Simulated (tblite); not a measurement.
# Geometry relaxation of C4H7ClOSi2

- system: C4H7ClOSi2, SMILES [SiH3]OC1=CC=C(Cl)[SiH2]1
- method: GFN2-xTB geometry optimisation, gas phase (tblite 0.8.0)

It belongs to a series of runs on one base structure; here: H on C replaced by OSiH3.

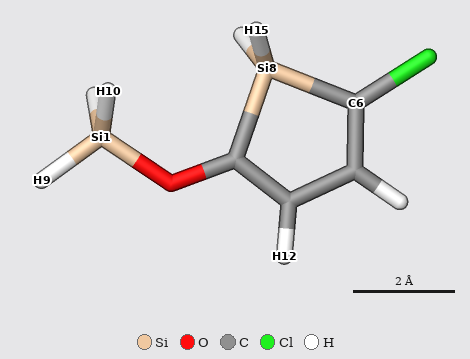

**Figure 1.** The input geometry (stick view, seen at a tilt; atoms are numbered from 1 in the order of the input). Bond lengths as drawn: C–C 1.35 to 1.45 Å, C–Cl 1.71 Å, C–H 1.08 to 1.09 Å, C–O 1.37 Å, C–Si 1.91 to 1.93 Å, H–Si 1.48 to 1.49 Å and O–Si 1.67 Å.

## Input
```
{"job": {"kind": "relax", "xc": "GFN2-xTB", "basis": "xTB"}, "charge": 0, "multiplicity": 1}
Si     2.787500    -0.259500     0.208400
O      1.376400    -1.084700    -0.131200
C      0.115800    -0.556000    -0.117000
C     -0.977300    -1.300500    -0.411000
C     -2.268500    -0.638400    -0.364000
C     -2.249300     0.673700    -0.065500
Cl    -3.661400     1.641900     0.020500
Si    -0.459100     1.252700     0.248800
H      3.952100    -1.169000     0.111800
H      2.932400     0.859100    -0.751900
H      2.706100     0.313100     1.576100
H     -0.916900    -2.366100    -0.641000
H     -3.179400    -1.187100    -0.578600
H     -0.196600     1.624600     1.654900
H      0.033900     2.204400    -0.782200
```

The first line tells a small driver script what to run in tblite; the rest is the geometry in Å.

Launched with:
```bash
OMP_NUM_THREADS=1 python <driver script> task.json out
```

## The program's output
```
step      E/eV     max force
  0    -658.84036    0.996
  1    -658.87501    0.688
  2    -658.92026    0.440
  3    -658.93112    0.395
  4    -658.94242    0.357
  5    -658.95139    0.318
  6    -658.96607    0.287
  7    -658.97637    0.315
  8    -658.98373    0.196
  9    -658.98798    0.173
 10    -658.99086    0.153
 11    -658.99280    0.104
 12    -658.99416    0.104
 13    -658.99557    0.121
 14    -658.99713    0.109
 15    -658.99822    0.090
 16    -658.99871    0.063
 17    -658.99894    0.036
 18    -658.99918    0.049
 19    -658.99953    0.054
 20    -659.00004    0.077
 21    -659.00069    0.080
 22    -659.00137    0.069
 23    -659.00204    0.072
 24    -659.00273    0.074
 25    -659.00346    0.070
 26    -659.00411    0.061
 27    -659.00456    0.045
 28    -659.00486    0.046
 29    -659.00513    0.051
 30    -659.00542    0.043
 31    -659.00569    0.041
 32    -659.00590    0.044
 33    -659.00612    0.051
 34    -659.00638    0.051
 35    -659.00661    0.041
 36    -659.00674    0.027
 37    -659.00680    0.020
 38    -659.00683    0.015
 39    -659.00687    0.015
 40    -659.00690    0.012
 41    -659.00691    0.008
```

## Trajectory as extended XYZ (Å, eV, eV/Å), 7 of the 42 frames kept, from step=0 to step=41
```
15
Properties=species:S:1:pos:R:3:forces:R:3 step=0 energy=-658.84036
Si    2.7875   -0.2595    0.2084   -0.3190  -0.0610  -0.0160
O     1.3764   -1.0847   -0.1312    0.3650   0.8810   0.2880
C     0.1158   -0.5560   -0.1170   -0.1710  -0.0110  -0.1110
C    -0.9773   -1.3005   -0.4110    0.3080  -0.2530   0.1310
C    -2.2685   -0.6384   -0.3640    0.0310   0.1390  -0.0480
C    -2.2493    0.6737   -0.0655    0.4720  -0.1940   0.0250
Cl   -3.6614    1.6419    0.0205   -0.0770   0.0260   0.0120
Si   -0.4591    1.2527    0.2488    0.2720  -0.2890  -0.1720
H     3.9521   -1.1690    0.1118   -0.6640   0.0280  -0.0620
H     2.9324    0.8591   -0.7519   -0.0680  -0.2320   0.1550
H     2.7061    0.3131    1.5761   -0.0370  -0.1630  -0.3020
H    -0.9169   -2.3661   -0.6410   -0.0630   0.3760   0.0320
H    -3.1794   -1.1871   -0.5786    0.1970   0.0200   0.0280
H    -0.1966    1.6246    1.6549   -0.0780  -0.0120  -0.3270
H     0.0339    2.2044   -0.7822   -0.1680  -0.2540   0.3670
15
Properties=species:S:1:pos:R:3:forces:R:3 step=7 energy=-658.97637
Si    2.7653   -0.2062    0.2179   -0.0430  -0.1350  -0.0080
O     1.3810   -1.0071   -0.1048    0.1350   0.0290   0.0020
C     0.1186   -0.5422   -0.1226    0.0030  -0.1530   0.0060
C    -0.9528   -1.3134   -0.3977    0.1140  -0.0640  -0.0450
C    -2.2317   -0.6401   -0.3653   -0.1080  -0.1620  -0.0440
C    -2.2118    0.6635   -0.0620    0.0920  -0.0670  -0.0010
Cl   -3.6198    1.6206    0.0227   -0.2600   0.1770   0.0160
Si   -0.4453    1.2281    0.2417    0.1180   0.1100  -0.0440
H     3.7819   -1.2408    0.0768   -0.1660  -0.0430  -0.0300
H     2.9309    0.8689   -0.7609    0.0220   0.0640   0.0520
H     2.6987    0.3156    1.5849    0.0320   0.0760  -0.0340
H    -0.9115   -2.3665   -0.6437    0.0780   0.1040   0.0490
H    -3.1313   -1.1908   -0.5784   -0.1090  -0.0870  -0.0340
H    -0.2014    1.6298    1.6134    0.0410   0.0620   0.1980
H     0.0247    2.1885   -0.7440    0.0490   0.0880  -0.0820
15
Properties=species:S:1:pos:R:3:forces:R:3 step=14 energy=-658.99713
Si    2.7616   -0.2025    0.2192   -0.0440  -0.0990  -0.0140
O     1.3824   -1.0007   -0.1048   -0.0020   0.0200   0.0080
C     0.1203   -0.5389   -0.1177   -0.0250  -0.0160  -0.0100
C    -0.9453   -1.3138   -0.3997    0.0200  -0.0460  -0.0120
C    -2.2355   -0.6525   -0.3706    0.0130  -0.0360   0.0050
C    -2.2116    0.6534   -0.0638    0.0540  -0.0340  -0.0070
Cl   -3.6256    1.6217    0.0242   -0.0650   0.0250   0.0010
Si   -0.4368    1.2372    0.2439   -0.0720   0.0540  -0.0320
H     3.7016   -1.2941    0.0551    0.0410  -0.0490  -0.0070
H     2.9410    0.8885   -0.7362    0.0390   0.0580  -0.0220
H     2.7119    0.3448    1.5741    0.0340   0.0340   0.0370
H    -0.8780   -2.3667   -0.6378   -0.0010   0.0820   0.0180
H    -3.1334   -1.2139   -0.5856    0.0270   0.0300   0.0040
H    -0.1930    1.6426    1.6259   -0.0020   0.0070  -0.0090
H     0.0360    2.2030   -0.7482   -0.0170  -0.0300   0.0400
15
Properties=species:S:1:pos:R:3:forces:R:3 step=20 energy=-659.00004
Si    2.7667   -0.2137    0.2174    0.0380   0.0140   0.0020
O     1.3781   -0.9934   -0.1025    0.0330   0.0060   0.0010
C     0.1175   -0.5313   -0.1171   -0.0030  -0.0190   0.0020
C    -0.9426   -1.3121   -0.3997   -0.0440   0.0160   0.0070
C    -2.2348   -0.6566   -0.3695   -0.0370   0.0500  -0.0120
C    -2.2195    0.6505   -0.0662   -0.0030   0.0380   0.0180
Cl   -3.6418    1.6182    0.0226    0.0380  -0.0660  -0.0120
Si   -0.4494    1.2429    0.2435   -0.0240   0.0110   0.0060
H     3.7006   -1.3152    0.0501   -0.0270   0.0150   0.0010
H     2.9573    0.8921   -0.7262    0.0260  -0.0300  -0.0050
H     2.7304    0.3513    1.5694    0.0270  -0.0270   0.0020
H    -0.8718   -2.3625   -0.6363    0.0090   0.0050   0.0000
H    -3.1326   -1.2138   -0.5871   -0.0030  -0.0350  -0.0030
H    -0.1954    1.6479    1.6232   -0.0170   0.0070   0.0060
H     0.0330    2.2037   -0.7436   -0.0110   0.0160  -0.0130
15
Properties=species:S:1:pos:R:3:forces:R:3 step=27 energy=-659.00456
Si    2.7913   -0.2232    0.2175   -0.0150   0.0010  -0.0040
O     1.3784   -0.9620   -0.0941   -0.0170  -0.0090   0.0010
C     0.1127   -0.5119   -0.1102    0.0130   0.0360   0.0010
C    -0.9437   -1.2981   -0.3960    0.0340   0.0050  -0.0040
C    -2.2412   -0.6547   -0.3734    0.0270  -0.0140   0.0240
C    -2.2388    0.6510   -0.0649   -0.0260  -0.0040  -0.0200
Cl   -3.6826    1.5828    0.0117    0.0170   0.0270   0.0100
Si   -0.4729    1.2593    0.2452   -0.0160   0.0060   0.0130
H     3.6825   -1.3578    0.0383   -0.0080   0.0110   0.0000
H     3.0239    0.8751   -0.7266   -0.0070  -0.0360   0.0100
H     2.7995    0.3328    1.5743   -0.0040  -0.0230  -0.0190
H    -0.8676   -2.3469   -0.6337    0.0300  -0.0330  -0.0040
H    -3.1305   -1.2271   -0.5912    0.0120   0.0140  -0.0020
H    -0.2228    1.6685    1.6245   -0.0200   0.0080   0.0050
H     0.0074    2.2202   -0.7434   -0.0210   0.0130  -0.0100
15
Properties=species:S:1:pos:R:3:forces:R:3 step=34 energy=-659.00638
Si    2.7994   -0.2329    0.2167   -0.0020   0.0020  -0.0040
O     1.3758   -0.9485   -0.0898   -0.0140   0.0010  -0.0020
C     0.1119   -0.4960   -0.1070    0.0130   0.0310   0.0140
C    -0.9371   -1.2913   -0.3944    0.0190   0.0220   0.0070
C    -2.2390   -0.6573   -0.3717    0.0070  -0.0140  -0.0140
C    -2.2468    0.6497   -0.0685   -0.0180  -0.0170   0.0030
Cl   -3.6927    1.5772    0.0104   -0.0030   0.0120   0.0000
Si   -0.4890    1.2729    0.2478    0.0420  -0.0280   0.0060
H     3.6695   -1.3798    0.0307    0.0290  -0.0350  -0.0040
H     3.0519    0.8553   -0.7301   -0.0120   0.0080  -0.0060
H     2.8286    0.3137    1.5748   -0.0130   0.0050   0.0090
H    -0.8439   -2.3400   -0.6308   -0.0090   0.0020   0.0000
H    -3.1230   -1.2349   -0.5935   -0.0130  -0.0030   0.0020
H    -0.2499    1.6848    1.6291   -0.0140   0.0040  -0.0160
H    -0.0201    2.2351   -0.7457   -0.0120   0.0100   0.0050
15
Properties=species:S:1:pos:R:3:forces:R:3 step=41 energy=-659.00691
Si    2.8046   -0.2385    0.2157   -0.0020  -0.0020  -0.0010
O     1.3772   -0.9471   -0.0890   -0.0040  -0.0020   0.0000
C     0.1147   -0.4912   -0.1047   -0.0040  -0.0040  -0.0050
C    -0.9338   -1.2870   -0.3935   -0.0030  -0.0060   0.0020
C    -2.2384   -0.6586   -0.3729    0.0020   0.0030   0.0020
C    -2.2485    0.6478   -0.0680    0.0030   0.0040   0.0000
Cl   -3.6924    1.5783    0.0102   -0.0050  -0.0010  -0.0010
Si   -0.4904    1.2746    0.2480    0.0080  -0.0010   0.0000
H     3.6735   -1.3886    0.0291    0.0020  -0.0020   0.0000
H     3.0532    0.8502   -0.7321    0.0000   0.0020   0.0010
H     2.8300    0.3081    1.5745    0.0000   0.0020   0.0000
H    -0.8388   -2.3356   -0.6293   -0.0010  -0.0050  -0.0020
H    -3.1220   -1.2381   -0.5936    0.0080  -0.0010   0.0000
H    -0.2615    1.6913    1.6285   -0.0020   0.0050   0.0020
H    -0.0320    2.2423   -0.7448   -0.0020   0.0060   0.0020
```

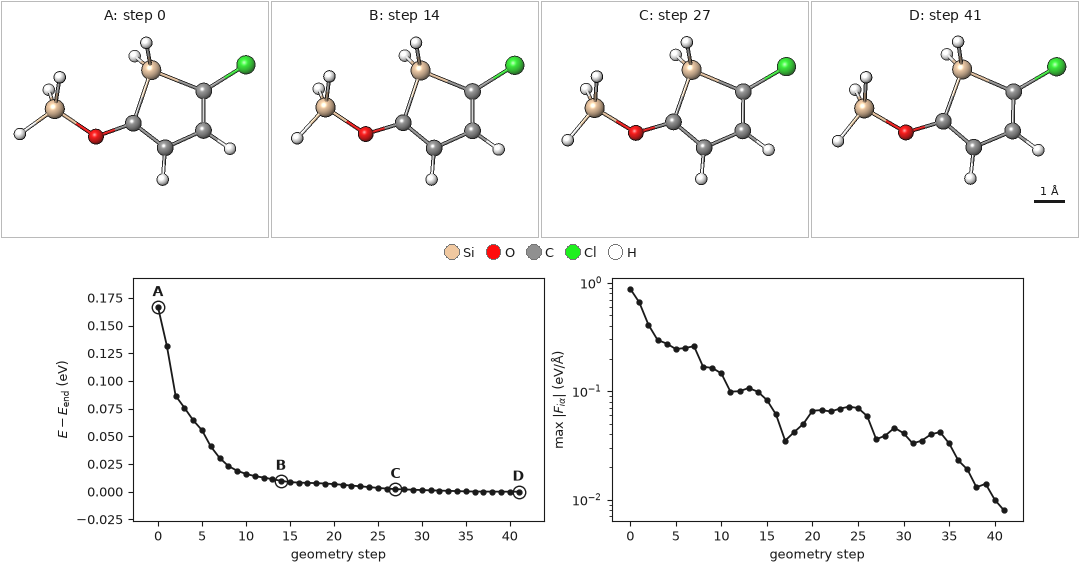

**Figure 2.** Frames of the relaxation (ball-and-stick view, seen at a tilt) above the curves, on which the letters mark them (steps are counted from 0).

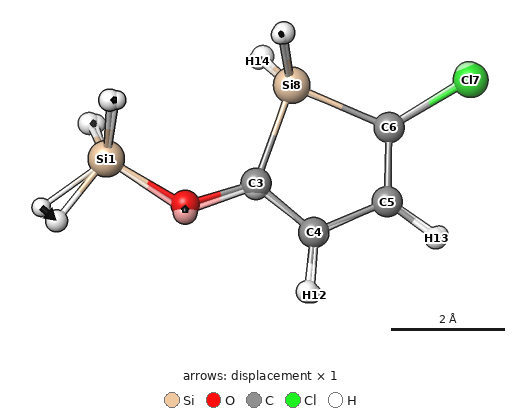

**Figure 3.** Start (faint) and end (solid) with the displacements as black arrows, at true length (ball-and-stick view, seen at a tilt). The two geometries are laid on each other by the best rigid fit. The largest move after the best rigid fit is that of H9, 0.36 Å. By element the largest moves are H 0.36 Å, O 0.14 Å, Cl 0.07 Å, C 0.07 Å, Si 0.04 Å. Among the contacts that change: Si1–O2 1.670 → 1.622 Å, C3–Si8 1.933 → 1.900 Å, Si1–H9 1.481 → 1.453 Å, Si8–H15 1.487 → 1.460 Å. Among the angles that change: O2–Si1–H9 110.4° → 99.0°, Si1–O2–C3 125.9° → 132.9°, H9–Si1–H10 110.2° → 113.8°. After 41 geometry steps the energy has fallen by 0.167 eV. Largest force component: 0.88 eV/Å at the start, 0.008 eV/Å at the end. (Atoms are counted from 1 in the order of the input.)

## Key numbers

```json
{"quantity": "outcome", "value": "converged"}
{"quantity": "total energy", "value": "−659.0069 eV"}
{"quantity": "hardware", "value": "1 CPU thread, shared host"}
{"quantity": "peak memory", "value": "0.18 GiB"}
```

The GFN2-xTB geometry optimisation behind this (15 atoms in its input) took 0.32 s on one thread of Arm Neoverse V2. The machine was shared with other jobs, which can slow a run.
